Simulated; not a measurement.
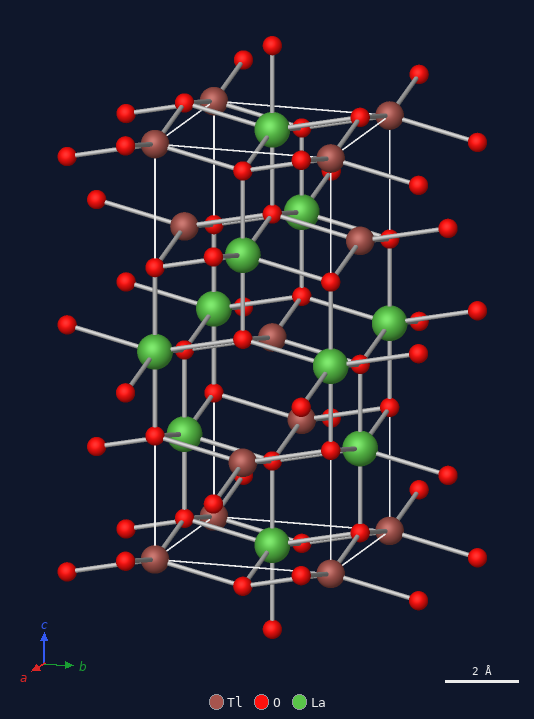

The image is a ball-and-stick drawing of a crystal, viewed slightly off an axis. The box is the conventional unit cell; atoms on or close to its faces, edges and corners are drawn wherever they repeat. A few atoms beyond the faces are included.

LaTlO$_{2}$, space group I4_1/amd (No. 141), a = 5.085 Å, b = 5.085 Å, c = 11.754 Å, α = 90.00°, β = 90.00°, γ = 90.00°. Its origin is a structure type filled with these elements by a generator (whether the compound takes this form wasn't checked). Earlier steps of the study may have refined or changed the cell and positions. The program was used for an electronic-structure calculation on it.

This one geometry was computed with an electronic-structure code (DFT, plane waves, PAW) at five levels of theory: r2SCAN, PBE0, PBE with spin-orbit coupling, PBE and HSE06. It was relaxed beforehand with r2SCAN.

> Which level gives the highest pressure at this volume, and what does that say about its equilibrium volume?

Highest: PBE with spin-orbit coupling (1.5 GPa) and PBE (1.7 GPa), which points to the largest equilibrium volume. Lowest, with the smallest volume: r2SCAN (0.0 GPa), PBE0 (-0.1 GPa) and HSE06 (-0.2 GPa). Levels within 0.5 GPa of each other can't be told apart.

> How does the band gap change with the level of theory?

PBE with spin-orbit coupling: a gap of 0.81 eV, indirect; PBE: a gap of 0.90 eV, indirect; r2SCAN: a gap of 1.08 eV, indirect; HSE06: a gap of 1.52 eV, indirect; PBE0: a gap of 2.17 eV, indirect.

> Collect the results in a table.

| level | cutoff (eV) | k-mesh of the run's cell | gap (eV) | pressure (GPa) |
| --- | --- | --- | --- | --- |
| r2SCAN | 500 | 8×8×8 | 1.08 | 0.0 |
| PBE0 | 420 | 4×4×4 | 2.17 | -0.1 |
| PBE with spin-orbit coupling | 420 | 8×8×8 | 0.81 | 1.5 |
| PBE | 420 | 8×8×8 | 0.90 | 1.7 |
| HSE06 | 420 | 4×4×4 | 1.52 | -0.2 |

Gaps are taken on the k-mesh, the band path or extra points of each run.

Time and hardware: 5 timed runs behind this (inputs of 8 atoms) took 13 s to 2.9 min of wall time each (median 38 s), on 2 threads of AMD EPYC 7R13 (Zen 3), plus one NVIDIA H100 GPU for 3 of the runs. Among them: PBE band structure, 13 s on 2 threads; r2SCAN single point, 22 s on 2 threads; HSE06 single point, 2.3 min on one NVIDIA H100 GPU, with 2 threads; PBE0 single point, 2.9 min on one NVIDIA H100 GPU, with 2 threads. Each time covers all that its run computed. The hosts were shared, and the program was a development build.
